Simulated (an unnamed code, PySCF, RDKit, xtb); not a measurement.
# Solving GaGeSiH4Cl, step by step, part 3 of 3

Given the formula GaGeSiH4Cl and nothing else, which arrangement of the atoms is the most stable in the gas at 298.15 K, and what are its properties?

xtb, the unnamed code and PySCF; isolated molecules. The steps go on from the part before.

**14. Density, orbitals and dipole (PBE0/def2-TZVPD)**

File input.yaml:

```yaml
crystal:
  periodic: [false, false, false]
  atoms:
    - {symbol: Cl, position_ang: [-0.406577, 0.480909, -1.867935]}
    - {symbol: Ga, position_ang: [-0.208135, 0.554862, 0.291599]}
    - {symbol: Ge, position_ang: [-0.261482, 0.715490, 2.714688]}
    - {symbol: Si, position_ang: [-0.973490, -1.681794, 2.573247]}
    - {symbol: H, position_ang: [-1.896838, -2.119881, 1.479436]}
    - {symbol: H, position_ang: [0.224460, -2.574258, 2.521561]}
    - {symbol: H, position_ang: [-1.680311, -1.935807, 3.867105]}
    - {symbol: H, position_ang: [-1.729774, 1.175121, 2.198058]}
basis:
  gaussian:
    orbitals: def2-TZVPD
total_charge: 0
hamiltonian:
  xc: pbe0
output: {forces: true, orbitals: {seedname: orbitals}}
```

Launch:

```
$ dft run input.yaml --threads 2 --pin off --max-ram 4350MiB --events-out events.jsonl --progress --plain --runs-dir runs
```

Standard output, shortened:

```text
Warning: RAYON_NUM_THREADS=2 ignored (pool sized by the plan → 2); use --threads N
Functional definition: PBE0
  name "PBE0"
[...]
1658 factors; their error is unknown
[...]
mean field -129342.22385234 eV, -4753.2390552654 hartree, gradient 6.6e-5 eV, S^2 0.000000; 0 other end points of the search recorded, 0 dependent functions left out
[...]
reference -129342.22390140 eV, -4753.2390570683 hartree; 49, 49 occupied and 184, 184 virtual orbitals, 1658 factors
[...]
Atom 3 at    -0.973490    -1.681794     2.573247 Å, force     0.040534     0.137604    -0.055468 eV/Å
Atom 4 at    -1.896838    -2.119881     1.479436 Å, force     0.054099     0.014927     0.072091 eV/Å
Atom 5 at     0.224460    -2.574258     2.521561 Å, force    -0.079072     0.051494     0.010561 eV/Å
Atom 6 at    -1.680311    -1.935807     3.867105 Å, force     0.047206     0.022293    -0.086953 eV/Å
Atom 7 at    -1.729774     1.175121     2.198058 Å, force     0.095043    -0.047407    -0.010473 eV/Å
Dipole moment:     0.105047     0.112112    -0.001134 e Å
```

Run time: 15 s. Hardware: 2 threads of Intel Xeon Platinum 8259CL at 2.50GHz (Skylake/Cascade Lake), shared host; peak memory 1 GiB.

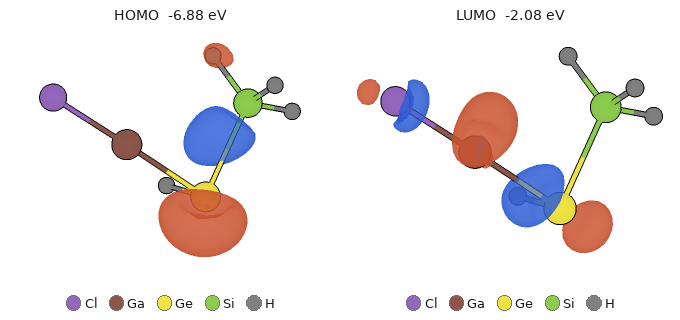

Frontier orbitals of this run, surfaces at ±0.2 Å^-3/2.

**15. Frequencies after a tight-binding relaxation (GFN2-xTB)**

File start.xyz:

```xyz
8
c774a
Cl    -0.406577     0.480909    -1.867935
Ga    -0.208135     0.554862     0.291599
Ge    -0.261482     0.715490     2.714688
Si    -0.973490    -1.681794     2.573247
H     -1.896838    -2.119881     1.479436
H      0.224460    -2.574258     2.521561
H     -1.680311    -1.935807     3.867105
H     -1.729774     1.175121     2.198058
```

Launch:

```
$ xtb start.xyz --gfn 2 --ohess tight
```

Standard output, shortened:

```text
[...]
         ::                     SUMMARY                     ::
         :::::::::::::::::::::::::::::::::::::::::::::::::::::
         :: total energy             -11.536828632081 Eh    ::
         :: gradient norm              0.000293495042 Eh/a0 ::
         :: HOMO-LUMO gap              2.348621139732 eV    ::
         ::.................................................::
         :: SCC energy               -11.571162471395 Eh    ::
         :: -> isotropic ES            0.010991476258 Eh    ::
         :: -> anisotropic ES          0.003855236513 Eh    ::
         :: -> anisotropic XC          0.001541340677 Eh    ::
         :: -> dispersion             -0.006769250151 Eh    ::
         :: repulsion energy           0.034333839315 Eh    ::
         :: add. restraining           0.000000000000 Eh    ::
         :: total charge               0.000000000000 e     ::
         :::::::::::::::::::::::::::::::::::::::::::::::::::::
[...]
          | TOTAL ENERGY              -11.536828632098 Eh   |
          | TOTAL ENTHALPY            -11.497073428084 Eh   |
          | TOTAL FREE ENERGY         -11.542684118785 Eh   |
          | GRADIENT NORM               0.000293366257 Eh/α |
[...]
```

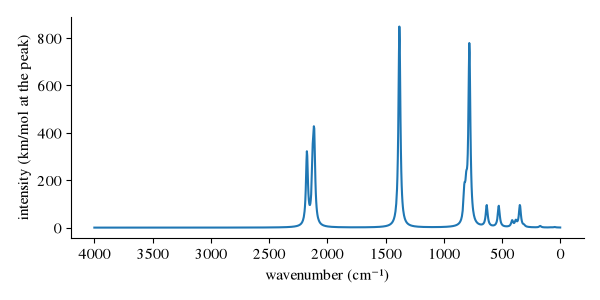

Harmonic infrared spectrum, unscaled, lines broadened by 10 cm⁻¹.

**16. Electronic excitations (TD-CAM-B3LYP/def2-SVPD)**

An in-house driver calls PySCF's response routines at TD-CAM-B3LYP/def2-SVPD; it has no typed input.

Standard output:

```text
coarse grid: 37448 points
cycle   1  E = -4753.4449482510  dE = -1.190e+00  |g| = 6.145e-01  |ddm| = 2.949e+00
cycle   2  E = -4753.4339648085  dE =  1.098e-02  |g| = 7.157e-01  |ddm| = 1.815e+00
cycle   3  E = -4753.5113935886  dE = -7.743e-02  |g| = 3.318e-02  |ddm| = 8.956e-01
cycle   4  E = -4753.5115871103  dE = -1.935e-04  |g| = 1.924e-02  |ddm| = 7.310e-02
cycle   5  E = -4753.5116406730  dE = -5.356e-05  |g| = 3.509e-03  |ddm| = 3.865e-02
cycle   6  E = -4753.5116457375  dE = -5.064e-06  |g| = 1.344e-03  |ddm| = 1.086e-02
final grid: 71488 points
cycle   7  E = -4753.5116061745  dE = -5.056e-07  |g| = 1.406e-03  |ddm| = 6.632e-03
cycle   8  E = -4753.5116061946  dE = -2.001e-08  |g| = 1.650e-03  |ddm| = 5.319e-03
cycle   9  E = -4753.5116067913  dE = -5.968e-07  |g| = 1.455e-04  |ddm| = 2.965e-03
cycle  10  E = -4753.5116068016  dE = -1.024e-08  |g| = 5.372e-05  |ddm| = 3.323e-04
cycle  11  E = -4753.5116068063  dE = -4.756e-09  |g| = 2.698e-05  |ddm| = 3.595e-04
cycle  12  E = -4753.5116068066  dE = -2.210e-10  |g| = 2.996e-06  |ddm| = 5.836e-05
converged SCF energy = -4753.5116068066

Static polarisability (au): isotropic 122.719, principal 87.881 118.678 161.598

Singlet excitations
state   eV       nm        f      main configurations
  1   3.6900    336.0   0.01458   H->L 0.94
  2   4.0023    309.8   0.00779   H->L+1 0.85, H->L+2 0.11
  3   4.3729    283.5   0.01236   H->L+2 0.80
  4   5.0591    245.1   0.03394   H-1->L 0.56, H-2->L 0.27, H-1->L+1 0.10
  5   5.2169    237.7   0.00852   H-1->L+1 0.47, H-2->L 0.40
  6   5.4751    226.5   0.03416   H-1->L+2 0.79, H-2->L+1 0.08
  7   5.5128    224.9   0.03246   H-2->L+1 0.67, H-1->L+2 0.08
  8   5.6697    218.7   0.11100   H-2->L+2 0.56, H-2->L+1 0.15, H-1->L+1 0.10

Triplet excitations (Tamm-Dancoff, eV): 3.1005 3.6699 3.9943
```

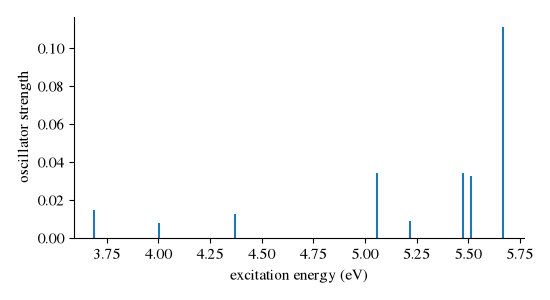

Vertical excitations as sticks.

The roots found:

```
excited state  energy (eV)  strength
            1        3.690    0.0146
            2        4.002    0.0078
            3        4.373    0.0124
            4        5.059    0.0339
            5        5.217    0.0085
            6        5.475    0.0342
            7        5.513    0.0325
            8        5.670    0.1110
```

**17. NMR shieldings (GIAO PBE0/pcSseg-1)**

An in-house driver calls PySCF's response routines at GIAO PBE0/pcSseg-1; it has no typed input.

Standard output:

```text
coarse grid: 37448 points
cycle   1  E = -4752.6359876382  dE = -1.237e+00  |g| = 1.250e+00  |ddm| = 2.847e+00
cycle   2  E = -4752.5154562278  dE =  1.205e-01  |g| = 1.440e+00  |ddm| = 1.755e+00
cycle   3  E = -4752.7521034292  dE = -2.366e-01  |g| = 1.859e-01  |ddm| = 1.205e+00
cycle   4  E = -4752.7589091859  dE = -6.806e-03  |g| = 6.064e-02  |ddm| = 2.304e-01
cycle   5  E = -4752.7594582222  dE = -5.490e-04  |g| = 1.015e-02  |ddm| = 6.186e-02
cycle   6  E = -4752.7594772831  dE = -1.906e-05  |g| = 4.319e-03  |ddm| = 2.069e-02
cycle   7  E = -4752.7594823495  dE = -5.066e-06  |g| = 5.188e-04  |ddm| = 6.230e-03
final grid: 71488 points
cycle   8  E = -4752.7594617175  dE = -3.675e-08  |g| = 5.045e-04  |ddm| = 1.490e-03
cycle   9  E = -4752.7594617109  dE =  6.583e-09  |g| = 5.683e-04  |ddm| = 1.253e-03
cycle  10  E = -4752.7594617768  dE = -6.593e-08  |g| = 5.439e-05  |ddm| = 6.036e-04
cycle  11  E = -4752.7594617775  dE = -6.030e-10  |g| = 1.492e-05  |ddm| = 7.398e-05
converged SCF energy = -4752.7594617775

GIAO shielding tensors (ppm)
atom      isotropic    diamagn.    paramagn.     s11        s22        s33       span
  0 Cl     594.487    1149.087    -554.600    317.910    333.393   1132.159    814.249
  1 Ga    1576.965    2638.412   -1061.447   1104.379   1118.349   2508.166   1403.788
  2 Ge    1915.572    2758.679    -843.107   1634.975   1915.025   2196.716    561.741
  3 Si     460.799     877.710    -416.911    427.942    464.596    489.858     61.916
  4 H       26.997      27.109      -0.112     21.812     26.082     33.097     11.285
  5 H       27.707      27.320       0.387     23.951     24.795     34.374     10.423
  6 H       27.441      27.198       0.243     23.626     24.598     34.099     10.473
  7 H       29.300      27.980       1.320     22.145     26.063     39.692     17.548
```

Isotropic shieldings (absolute, not shifts):

```
atoms  shielding (ppm)
  Cl1            594.5
  Ga2           1577.0
  Ge3           1915.6
  Si4            460.8
   H5            27.00
   H6            27.71
   H7            27.44
   H8            29.30
```

**18. The cation at the same geometry (PBE0/def2-TZVPD)**

input.yaml, as its differences from that of step 14:

```diff
@@ -14,5 +14,7 @@
     orbitals: def2-TZVPD
-total_charge: 0
+total_charge: 1
+magnetization:
+  spin_polarized: true
+  initial_magnetization: 1
 hamiltonian:
   xc: pbe0
-output: {forces: true, orbitals: {seedname: orbitals}}
```

Launch:

```
$ dft run input.yaml --threads 2 --pin off --max-ram 4350MiB --events-out events.jsonl --progress --plain --runs-dir runs
```

Standard output, shortened:

```text
Warning: RAYON_NUM_THREADS=2 ignored (pool sized by the plan → 2); use --threads N
[... 2 set-up lines as earlier in the session ...]
[...]
1658 factors; their error is unknown
[...]
mean field -129333.64113016 eV, -4752.9236460427 hartree, gradient 4.0e-5 eV, S^2 0.758011; 2 other end points of the search recorded, 0 dependent functions left out
reference -129333.64117891 eV, -4752.9236478344 hartree; 49, 48 occupied and 184, 185 virtual orbitals, 1658 factors
Total energy: -129333.64117891 eV, -4752.9236478344 hartree
```

Run time: 25 s. Hardware: 2 threads of Intel Xeon Platinum 8259CL at 2.50GHz (Skylake/Cascade Lake), shared host; peak memory 1.3 GiB.

Difference from the parent: 8.58 eV.

**19. The anion at the same geometry (PBE0/def2-TZVPD)**

input.yaml, as its differences from that of step 18:

```diff
@@ -12,9 +12,6 @@
 basis:
-  gaussian:
-    orbitals: def2-TZVPD
-total_charge: 1
-magnetization:
-  spin_polarized: true
-  initial_magnetization: 1
-hamiltonian:
-  xc: pbe0
+  gaussian: {orbitals: def2-TZVPD}
+total_charge: -1
+magnetization: {spin_polarized: true, initial_magnetization: 1}
+hamiltonian: {xc: pbe0}
+scf: {lower_state_search: "off"}
```

Launch:

```
$ dft run input.yaml --threads 2 --pin off --max-ram 4350MiB --events-out events.jsonl --progress --plain --runs-dir runs
```

Standard output, shortened:

```text
Warning: RAYON_NUM_THREADS=2 ignored (pool sized by the plan → 2); use --threads N
[... 2 set-up lines as earlier in the session ...]
[...]
1658 factors; their error is unknown
[...]
mean field -129342.84509115 eV, -4753.2618853704 hartree, gradient 2.2e-6 eV, S^2 0.758516; 0 other end points of the search recorded, 0 dependent functions left out
reference -129342.84513834 eV, -4753.2618871048 hartree; 50, 49 occupied and 183, 184 virtual orbitals, 1658 factors
Total energy: -129342.84513834 eV, -4753.2618871048 hartree
Checks for a lower state left out: stability, starts, cluster_reference, orbital_swaps, neighbouring_geometries, increment
```

It took 21 s on 2 threads of Intel Xeon Platinum 8259CL at 2.50GHz (Skylake/Cascade Lake), shared host; peak memory 1.1 GiB.

Parent less the species with the added electron: 0.62 eV.

**20. The triplet at the same geometry (PBE0/def2-TZVPD)**

input.yaml, as its differences from that of step 19:

```diff
@@ -12,6 +12,8 @@
 basis:
-  gaussian: {orbitals: def2-TZVPD}
-total_charge: -1
-magnetization: {spin_polarized: true, initial_magnetization: 1}
-hamiltonian: {xc: pbe0}
-scf: {lower_state_search: "off"}
+  gaussian:
+    orbitals: def2-TZVPD
+magnetization:
+  spin_polarized: true
+  initial_magnetization: 2
+hamiltonian:
+  xc: pbe0
```

Launch:

```
$ dft run input.yaml --threads 2 --pin off --max-ram 4350MiB --events-out events.jsonl --progress --plain --runs-dir runs
```

Standard output, shortened:

```text
Warning: RAYON_NUM_THREADS=2 ignored (pool sized by the plan → 2); use --threads N
[... 2 set-up lines as earlier in the session ...]
[...]
1658 factors; their error is unknown
[...]
mean field -129339.09780246 eV, -4753.1241750511 hartree, gradient 9.5e-6 eV, S^2 2.015353; 6 other end points of the search recorded, 0 dependent functions left out
reference -129339.09785496 eV, -4753.1241769805 hartree; 50, 48 occupied and 183, 185 virtual orbitals, 1658 factors
Total energy: -129339.09785496 eV, -4753.1241769805 hartree
```

Run time: 52 s. Hardware: 2 threads of Intel Xeon Platinum 8259CL at 2.50GHz (Skylake/Cascade Lake), shared host; peak memory 1.3 GiB.

It lies 3.13 eV above the singlet.

**21. Results**

This closing draws on all 3 parts.

| quantity | value |
| --- | --- |
| lowest structure found | [SiH3][GeH][Ga][Cl] ‡, singlet, C1 |
| next finalist | [SiH3][GeH]1[Cl][Ga]1 ‡, singlet, 2.2 kcal/mol higher in G |
| share at equilibrium, among the finalists | 96.7 % |
| funnel | 154 starts, 123 minima at GFN2-xTB, 20 screening runs, 4 rescued, 6 relaxed, 4 ranked |
| harmonic wavenumbers, lowest and highest (B3LYP-D3(BJ)/def2-SVP) | 26 and 2206 cm⁻¹ |
| rotational constants, same geometry | 0.1095, 0.02638, 0.0216 cm⁻¹ |
| dipole moment (PBE0/def2-TZVPD) | 0.74 D |
| HOMO energy (PBE0/def2-TZVPD) | -6.88 eV |
| LUMO energy (PBE0/def2-TZVPD) | -2.08 eV |
| HOMO–LUMO gap (PBE0/def2-TZVPD) | 4.81 eV |
| lowest excitation (TD-CAM-B3LYP/def2-SVPD) | 3.69 eV (f = 0.015) |
| strongest of the states computed, same level | 5.67 eV (f = 0.111) |
| lowest triplet excitation, same level, Tamm-Dancoff | 3.10 eV |
| vertical ionisation energy | 8.58 eV |
| vertical electron affinity | 0.62 eV |
| vertical triplet less singlet | +3.13 eV |

What this shows: `[SiH3][GeH][Ga][Cl]` ‡ comes out lowest. The margin, 2.2 kcal/mol, is modest. MP2/def2-SVP already puts its bonding pattern lowest among the structures in one piece; B3LYP-D3(BJ)/def2-SVP favours the singlet [SiH3][GeH][Cl][Ga] ‡; HF/def2-SVP favours the singlet [SiH3][GeH]1[Cl][Ga]1 ‡. 5 minima inside the window were never screened. The search is not exhaustive (a finite list of starts, one conformer a finalist), so a lower isomer can't be ruled out. Patterns outside the rules of the enumeration were met only by chance.

‡ marks the bonded skeleton alone, with all bonds drawn single: no Lewis structure was assigned that passes a check against the bond lengths.
